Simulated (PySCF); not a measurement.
## Electronic structure of C$_{5}$H$_{11}$ClOSi$_{2}$ in real space

The calculation's input:

```
{"job": {"kind": "nmr", "xc": "PBE0", "basis": "pcSseg-1"}, "charge": 0, "multiplicity": 1}
O      2.302674     1.217376     0.150035
C      2.277353    -0.053092    -0.441300
C      1.009760    -0.301751    -1.276763
C     -0.156602    -0.528774    -0.374927
C     -1.053114     0.374426     0.071810
C     -1.096848     1.823918    -0.238155
Cl    -0.576037     2.745438     1.226293
Si    -2.201742    -0.591113     1.252561
Si    -0.654842    -2.161727     0.484448
H      1.490523     1.350256     0.657300
H      2.363259    -0.841808     0.322504
H      3.160557    -0.093704    -1.084045
H      0.858856     0.555608    -1.937838
H      1.172532    -1.188668    -1.892357
H     -0.422669     2.126851    -1.040340
H     -2.112020     2.159654    -0.451617
H     -2.191188    -0.083307     2.627198
H     -3.599809    -0.573190     0.802441
H     -0.978643    -3.217684    -0.482763
H      0.402853    -2.708029     1.344305
```

Command:

```sh
OMP_NUM_THREADS=1 python probes_run.py task.json out
```

Geometry: GFN2-xTB.

Method: PBE0/pcSseg-1, SCF density, gas phase, non-relativistic in PySCF 2.14.0.

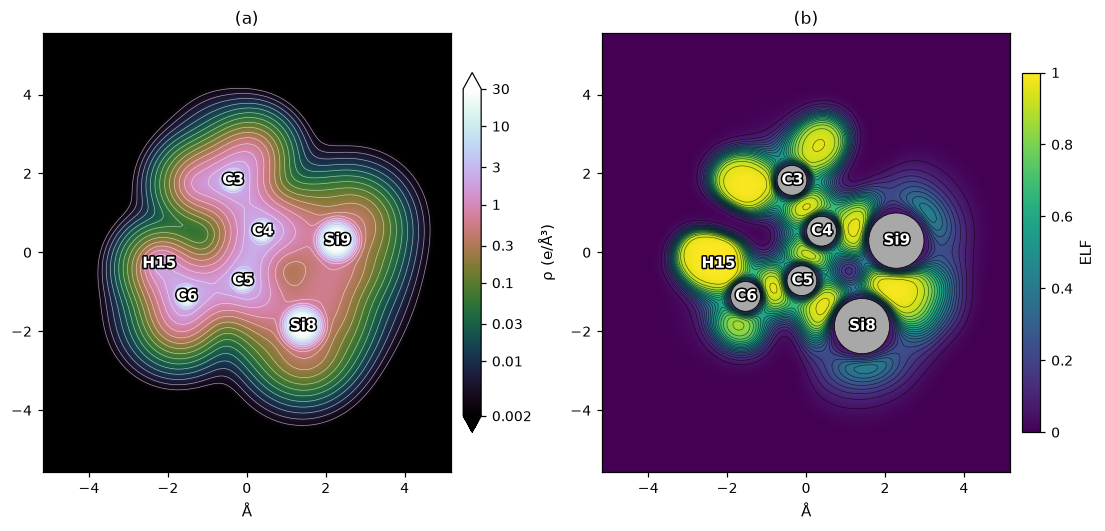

Figure 1. (a) electron density; (b) electron localisation function on the plane of atoms C5, C4 and Si9. Grey discs cover the atomic cores in the ELF map.

Q: Describe what can be read from this map.

A:
- The plane passes through C, Si and H nuclei.
- C–C (1.35 Å): ρ is about 2.2 e/Å³ halfway; the ELF peaks at about 0.90 between the atoms: localised, covalent bonding.
- C–Si (1.91 Å): ρ at the midpoint is about 0.89 e/Å³; the ELF peaks at about 0.95 between the atoms (a covalent bond).
- Si–Si (2.33 Å): ρ at the midpoint is about 0.6 e/Å³; the ELF peaks at about 0.95 between the atoms; a shared electron pair.
- C–C (1.48 Å): the density is about 1.8 e/Å³ at the midpoint; the ELF peaks at about 0.95 between the atoms; localised, covalent bonding.

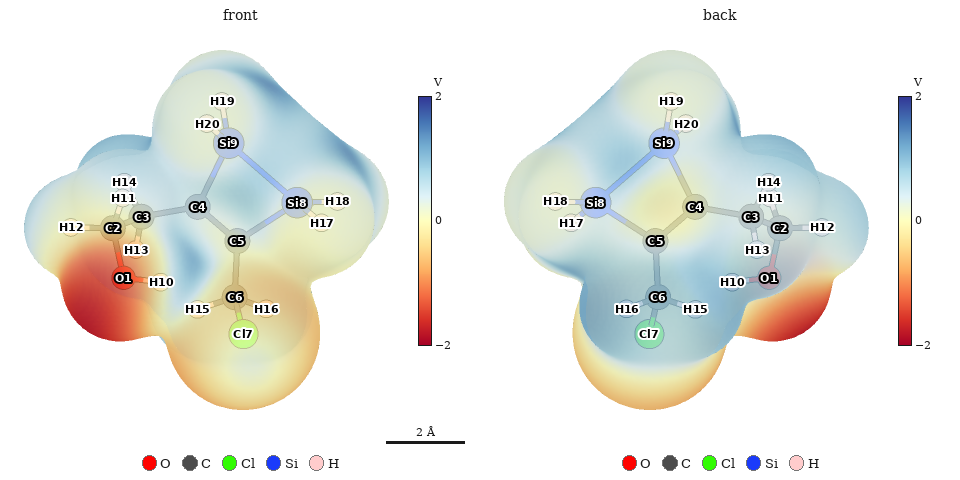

Figure 2. The molecular electrostatic potential painted on the density surface at 0.002 e/bohr³, seen from the front and from behind; red is negative and blue positive.

Q: Where is the surface potential most negative and most positive?

A: The most negative region (about −1.8 V) lies over O1, the most positive (about +1.3 V) over Si8 and Si9. Cl7 shows a σ-hole: about +0.2 V at the tip opposite its bond, against about −0.3 V on its flanks. O1 is a likely acceptor of a hydrogen bond.

Q: How polar is the molecule by this calculation?

A: Its dipole moment is 2.98 D.

Timing: the PBE0/pcSseg-1 NMR shielding run behind this (20 atoms in its input) needed 1.9 min of wall time on one thread of Arm Neoverse N1, with a peak memory of 1.1 GiB. The host was shared with other jobs, which can slow a run.
